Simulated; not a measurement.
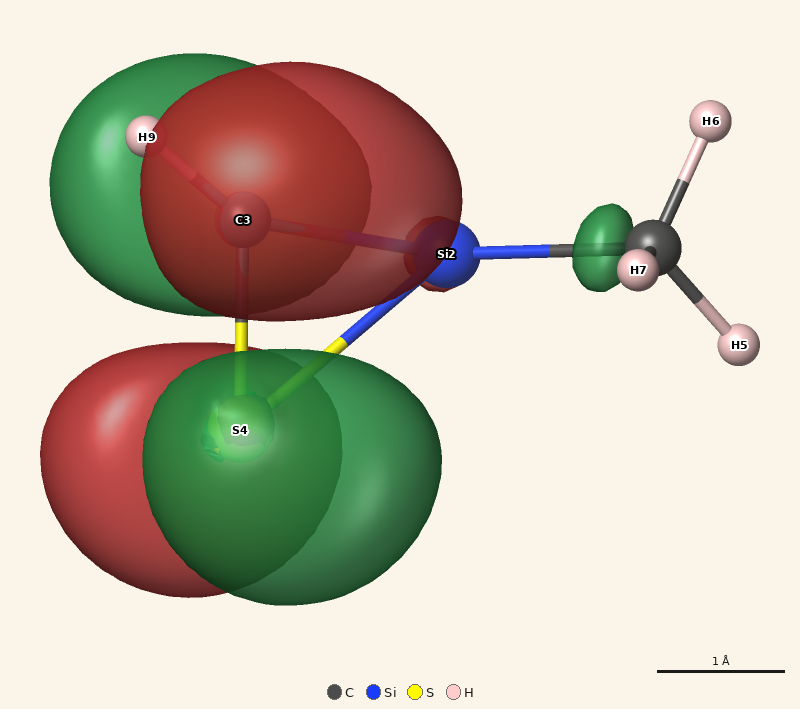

Figure 1: C2H5SSi (charge +1). One frontier orbital at ±0.08 Å⁻³ᐟ² (green and red are the two phases), seen from one side.

These are results of RKS PBE/cc-pVDZ, not measurements.

```xyz
9

C     0.1950    0.0086   -1.3791
Si   -0.4575   -0.5223    0.2754
C    -0.0838    0.4366    1.8294
S     1.0484   -0.7660    1.9912
H     0.4607   -0.8887   -1.9752
H    -0.6159    0.5531   -1.9106
H     1.0753    0.6723   -1.2790
H    -1.5530   -1.5255    0.4354
H    -0.2622    1.2831    2.5183
```

Question: Which orbital is it: HOMO or LUMO?

Answer: The LUMO, at −9.76 eV. By Hirshfeld shares it lies mainly on C3 (about 45 %) and S4 (about 40 %); π-antibonding (π*) across C3–S4.

Timing: the PBE/cc-pVDZ relaxation behind this (9 atoms in its input) took 66 s of wall time on one thread of Intel Xeon at 2.7 GHz, with a peak memory of 0.14 GiB. The host was shared with other jobs. The program was a development build.
